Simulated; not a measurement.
# Ag/AlN/Au, plane by plane

A film of AlN between Ag and Au, with empty space beyond the electrodes. The picture shows the structure after relaxing the atoms with PBE.

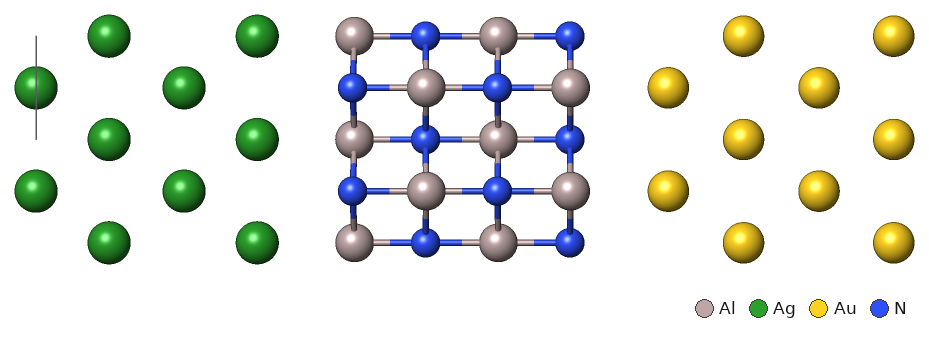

AlN has the rock-salt structure here. Left to right the picture shows four planes of Ag, four planes that hold Al and N, and four planes of Au. From its first to its last plane the AlN film measures 6.09 Å. Next to it the electrodes' nearest planes stand 2.71 Å away on the left and 2.76 Å on the right. To share one net in the plane, the materials are stretched (+) or compressed (−) along the interface: Ag by −1.0 %, AlN by +1.0 % and Au by −1.2 %.

| plane | atoms | distance to the next (Å) |
| --- | --- | --- |
| 1 | 1 Ag | 2.05 |
| 2 | 1 Ag | 2.11 |
| 3 | 1 Ag | 2.06 |
| 4 | 1 Ag | 2.71 |
| 5 | 1 N and 1 Al | 2.03 |
| 6 | 1 N and 1 Al | 2.02 |
| 7 | 1 N and 1 Al | 2.04 |
| 8 | 1 N and 1 Al | 2.76 |
| 9 | 1 Au | 2.12 |
| 10 | 1 Au | 2.12 |
| 11 | 1 Au | 2.10 |
| 12 | 1 Au |  |

Measured cost: 2 min on 4 threads of Arm Neoverse V1, shared host (relaxation of atoms, PBE, AlAgAuN, 16 atoms, k-mesh 8×8×1, cutoff 420 eV).
